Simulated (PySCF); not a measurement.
**Frequency calculation of H2**

The run: frequency calculation of H2. Method and program: RKS PBE0-D4/def2-TZVP, density fitting (PySCF 2.14.0).

The geometry comes from this level: PBE0-D4/def2-TZVP.

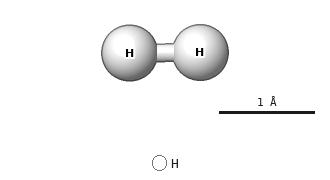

Fig. 1: The structure as given in the input (ball-and-stick view, seen on its broad side). Bond lengths as drawn: H–H 0.75 Å.

**Input file**
```python
import json, numpy as np
from pyscf import gto, scf, dft, mp, cc
EV, BOHR = 27.211386245988, 0.529177210903
mol = gto.M(atom="""
H -1.425266 0.594665 1.296836
H -1.409578 -0.138261 1.434608
""", basis="def2-tzvp", charge=0, spin=0, max_memory=7225, verbose=0)
def mean_field(mol, dm=None):
    mf = dft.RKS(mol, xc="pbe0").density_fit()
    mf.conv_tol = 1e-9; mf.grids.level = 4
    mf.kernel(dm0=dm)
    if not mf.converged: mf = mf.newton().run(mf.mo_coeff, mf.mo_occ)
    assert mf.converged
    return mf
def d4(mol):
    from pyscf.dispersion.dftd4 import DFTD4Dispersion
    real = gto.M(atom=[(mol.atom_pure_symbol(i), mol.atom_coord(i)) for i in range(2)], unit='B', charge=mol.charge, spin=None, basis='def2-svp', verbose=0)
    r = DFTD4Dispersion(real, xc="pbe0", atm=True).get_dispersion(grad=True); return r["energy"], r["gradient"]
def energy_and_gradient(mol, dm=None):
    mf = mean_field(mol, dm); e, g = d4(mol)
    return mf, (mf.e_tot + e) * EV, (mf.nuc_grad_method().kernel()[:2] + g) * EV / BOHR
out = {}
from pyscf.hessian import thermo
mf = mean_field(mol); n = mol.natm; h = mf.Hessian().kernel(); x0 = mol.atom_coords()
for i in range(n):
    for a in range(3):
        g = []
        for s in (1, -1):
            x = x0.copy(); x[i, a] += s * 0.005; g.append(d4(mol.set_geom_(x, unit='B', inplace=False))[1])
        h[i, :, a, :] += (g[0] - g[1]) / 0.01
for i in range(n): h[i, i] -= h[i].sum(0)  # translational sum rule: the analytic Hessian lacks the grid's response
w = thermo.harmonic_analysis(mol, h, imaginary_freq=False)['freq_wavenumber']; r = w[w > 0] * 1.239842e-4; T = [298.15, 498.15, 698.15, 898.15]
print("Vibrations: " + " ".join(f"{a:.2f}" for a in w) + f" cm⁻¹, zero-point energy {r.sum() / 2:.6f} eV")
A = [r.sum() / 2 + 8.617333e-5 * t * np.log(1 - np.exp(-r / 8.617333e-5 / t)).sum() for t in T]
out.update(energy=(mf.e_tot + d4(mol)[0]) * EV, converged=True, hessian=(h.transpose(0, 2, 1, 3).reshape(3 * n, -1) * EV / BOHR**2).round(5).tolist(), temperatures=T, free_energy=A)
out['s2'] = mf.spin_square()[0]; out['nelec'] = mol.nelec
print(f"Total energy {out['energy']:.6f} eV, <S^2> {out['s2']:.4f}")
json.dump(out, open("out.json", "w"), default=float)
```

Run on 4 threads of INTEL XEON PLATINUM @ 2.10GHz, 23 GiB of memory available, shared host.

Run as:
```bash
OMP_NUM_THREADS=4 python run.py
```

**What the program printed**
```
Vibrations: 4412.97 cm⁻¹, zero-point energy 0.273569 eV
Total energy -31.790799 eV, <S^2> 0.0000
```

**Summary**

```tsv
quantity	value
outcome	converged
total energy	−31.7908 eV
wall time	1.1 s (CPU time 1.9 s)
peak memory	0.2 GiB
```

Hardware: 4 threads of Intel Xeon Platinum 8581C. The machine was shared with other jobs.
